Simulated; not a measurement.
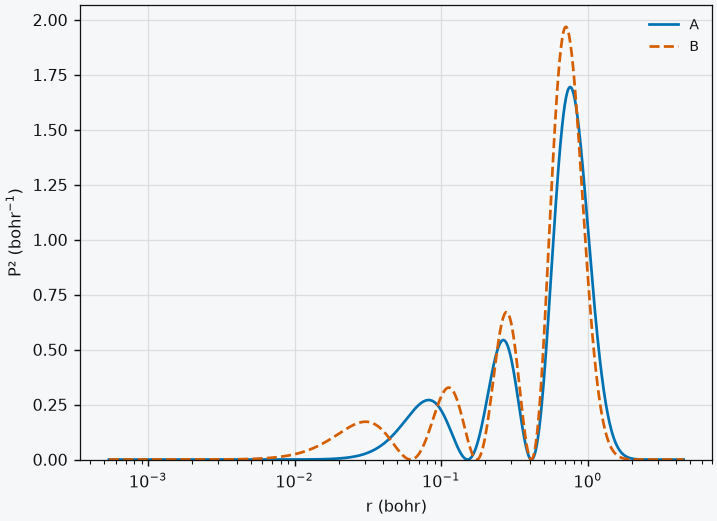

The Np¹²⁺ ion; electrons: [Xe] 4f14 5d10 6s2 6p1 (6p1/2: 1). All numbers are computed, not measured: Dirac Kohn-Sham, relativistic LDA (MacDonald-Vosko exchange, VWN5 correlation), spin-unpolarised, spherical densities, finite nucleus (the in-house radial solver).

The plot shows the radial probability densities P² (large components) of 5p3/2 and 5d3/2.

**Which curve belongs to which orbital?**

A is 5d3/2; B is 5p3/2. 5p3/2: outer maximum at 0.708 bohr, ⟨r⟩ = 0.747 bohr, 3 nodes, eigenvalue −385.5 eV; 5d3/2: outer maximum at 0.757 bohr, ⟨r⟩ = 0.818 bohr, 2 nodes, eigenvalue −291.2 eV.

Timing: the run behind this took 0.16 s of wall time on one thread (processor not recorded).
